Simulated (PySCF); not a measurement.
**Two runs on C$_{3}$H$_{10}$Si$_{2}$**

System: C$_{3}$H$_{10}$Si$_{2}$.
Method of run A: TDDFT PBE0/6-31G*, vertical, gas phase, core orbitals frozen in the response (PySCF 2.14.0).

The geometry comes from this level: PBE0-D3(BJ)/def2-SVP. Text and figures count atoms from 1; the logs count them from 0 in places.

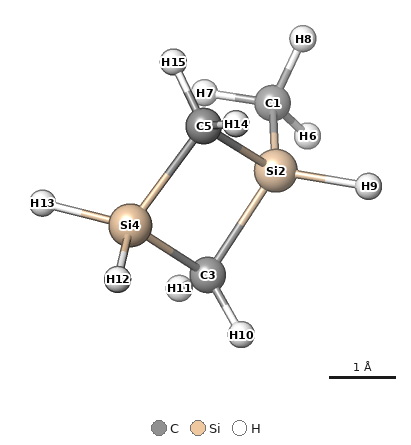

The structure as given in the input (ball-and-stick view, seen at a tilt; atoms are numbered from 1 in the order of the input). Bond lengths as drawn: C–H 1.10 Å, C–Si 1.88 to 1.91 Å and H–Si 1.50 Å.

### Input, run A
```
{"job": {"kind": "uv", "xc": "PBE0", "basis": "6-31G*"}, "charge": 0, "multiplicity": 1}
C      1.962305    -0.209560    -0.881519
Si     0.689877    -0.318592     0.492801
C     -0.898786    -1.240008    -0.028454
Si    -1.819959     0.421491     0.098537
C     -0.273069     1.305582     0.769718
H      2.390192    -1.200122    -1.099538
H      1.496722     0.170976    -1.804444
H      2.786811     0.467987    -0.610129
H      1.317612    -0.861739     1.740510
H     -1.243792    -2.002123     0.687328
H     -0.872205    -1.697407    -1.029399
H     -2.987414     0.416292     1.035477
H     -2.274029     0.947638    -1.227264
H     -0.356821     1.604217     1.826477
H      0.075435     2.176830     0.194503
```

The first line tells a small driver script what to run in PySCF; the rest is the geometry in Å.

Launched with:
```bash
OMP_NUM_THREADS=1 python <driver script> task.json out
```

Hardware: 1 CPU thread, shared host.

### Output (run A)
```
coarse grid: 12712 points
cycle   1  E = -698.8868153945  dE =  1.968e-01  |g| = 5.325e-01  |ddm| = 3.217e+00
cycle   2  E = -698.8539209559  dE =  3.289e-02  |g| = 6.177e-01  |ddm| = 1.212e+00
cycle   3  E = -698.9608129627  dE = -1.069e-01  |g| = 3.900e-02  |ddm| = 7.507e-01
cycle   4  E = -698.9611988786  dE = -3.859e-04  |g| = 1.964e-02  |ddm| = 7.499e-02
cycle   5  E = -698.9613024541  dE = -1.036e-04  |g| = 3.242e-03  |ddm| = 2.134e-02
cycle   6  E = -698.9613055500  dE = -3.096e-06  |g| = 7.337e-04  |ddm| = 4.659e-03
final grid: 111200 points
cycle   7  E = -698.9030805407  dE = -1.317e-05  |g| = 7.195e-03  |ddm| = 1.571e-02
cycle   8  E = -698.9030742844  dE =  6.256e-06  |g| = 8.720e-03  |ddm| = 1.582e-02
cycle   9  E = -698.9030947703  dE = -2.049e-05  |g| = 3.232e-04  |ddm| = 8.868e-03
cycle  10  E = -698.9030947973  dE = -2.709e-08  |g| = 1.301e-04  |ddm| = 5.564e-04
cycle  11  E = -698.9030948018  dE = -4.428e-09  |g| = 2.639e-05  |ddm| = 1.359e-04
cycle  12  E = -698.9030948020  dE = -2.062e-10  |g| = 6.489e-06  |ddm| = 3.713e-05
converged SCF energy = -698.9030948020

Static polarisability (au): isotropic 73.424, principal 65.896 66.101 88.276

Singlet excitations
state   eV       nm        f      main configurations
  1   6.5271    190.0   0.00097   H->L 0.99
  2   7.0834    175.0   0.00052   H->L+1 0.98
  3   7.6523    162.0   0.00064   H-1->L+1 0.98
  4   7.7888    159.2   0.21222   H-1->L 0.65, H->L+2 0.18, H-2->L 0.15
  5   7.8144    158.7   0.02116   H->L+2 0.79, H-1->L 0.19
  6   7.9498    156.0   0.09292   H-2->L 0.83, H-1->L 0.13
  7   8.0457    154.1   0.00037   H-3->L 0.76, H-2->L+1 0.20
  8   8.2666    150.0   0.00003   H-2->L+1 0.77, H-3->L 0.21
  9   8.3376    148.7   0.04021   H->L+3 0.94
 10   8.5684    144.7   0.00004   H-4->L 0.88

Triplet excitations (Tamm-Dancoff, eV): 6.2806 6.6538 6.8391 7.3629
```

For run B the input was changed thus:
```diff
-"basis": "6-31G*"
+"basis": "def2-SVP"
```

What does this change do to the results?

The total energy of run B is 142.7 kcal/mol higher, which measures the change of settings and not a stability. The HOMO goes from −7.30 to −7.44 eV. The LUMO goes from 0.70 to 0.75 eV. The dipole moment goes from 0.78 to 0.73 D. The lowest excitation goes from 6.53 to 6.69 eV. The strongest computed line goes from 7.79 to 7.98 eV (the strongest in each run, whichever transition that is). The number of SCF iterations is the same. The basis functions go from 98 to 128.

### Output (run B)
```
coarse grid: 12712 points
cycle   1  E = -698.5193810513  dE =  1.605e-01  |g| = 4.995e-01  |ddm| = 3.638e+00
cycle   2  E = -698.4895469460  dE =  2.983e-02  |g| = 5.854e-01  |ddm| = 1.180e+00
cycle   3  E = -698.5855606577  dE = -9.601e-02  |g| = 3.892e-02  |ddm| = 6.914e-01
cycle   4  E = -698.5859508216  dE = -3.902e-04  |g| = 1.918e-02  |ddm| = 7.426e-02
cycle   5  E = -698.5860510797  dE = -1.003e-04  |g| = 3.469e-03  |ddm| = 2.196e-02
cycle   6  E = -698.5860545197  dE = -3.440e-06  |g| = 8.676e-04  |ddm| = 4.804e-03
final grid: 111200 points
cycle   7  E = -698.6756199107  dE = -1.331e-05  |g| = 6.783e-03  |ddm| = 1.882e-02
cycle   8  E = -698.6756138963  dE =  6.014e-06  |g| = 8.253e-03  |ddm| = 1.516e-02
cycle   9  E = -698.6756324424  dE = -1.855e-05  |g| = 2.992e-04  |ddm| = 8.608e-03
cycle  10  E = -698.6756324667  dE = -2.430e-08  |g| = 1.156e-04  |ddm| = 4.900e-04
cycle  11  E = -698.6756324702  dE = -3.539e-09  |g| = 2.114e-05  |ddm| = 1.304e-04
cycle  12  E = -698.6756324703  dE = -1.426e-10  |g| = 5.435e-06  |ddm| = 3.306e-05
converged SCF energy = -698.6756324703

Static polarisability (au): isotropic 78.014, principal 70.008 71.740 92.294

Singlet excitations
state   eV       nm        f      main configurations
  1   6.6896    185.3   0.00081   H->L 0.99
  2   6.8800    180.2   0.00112   H->L+1 0.98
  3   7.4973    165.4   0.00022   H-1->L+1 0.97
  4   7.5536    164.1   0.00073   H->L+2 0.98
  5   7.9547    155.9   0.00292   H-2->L+1 0.82, H-3->L 0.12
  6   7.9797    155.4   0.16443   H-1->L 0.74, H-2->L 0.20
  7   8.1245    152.6   0.09950   H-2->L 0.76, H-1->L 0.19
  8   8.2310    150.6   0.00079   H-3->L 0.84, H-2->L+1 0.13
  9   8.2928    149.5   0.06925   H->L+3 0.93
 10   8.3601    148.3   0.00007   H-1->L+2 0.95

Triplet excitations (Tamm-Dancoff, eV): 6.4229 6.4658 7.0374 7.1827
```

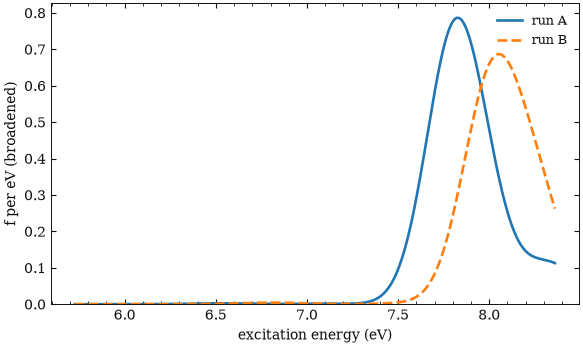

Absorption of the two runs from their computed states, each broadened by a Gaussian of 0.35 eV full width; the range ends where the shorter list of states ends.

### The two runs side by side

```tsv
quantity	run A	run B
outcome	converged	converged
total energy (hartree)	−698.903095	−698.675632
HOMO (eV)	−7.30	−7.44
LUMO (eV)	0.70	0.75
dipole moment (D)	0.78	0.73
lowest excitation (eV)	6.53	6.69
SCF iterations	12	12
strongest computed line (eV)	7.79	7.98
basis functions	98	128
wall time (shared host)	17 s	23 s
```

Hardware for the timed runs behind this: one thread of Arm Neoverse N1. The machines were shared with other jobs.
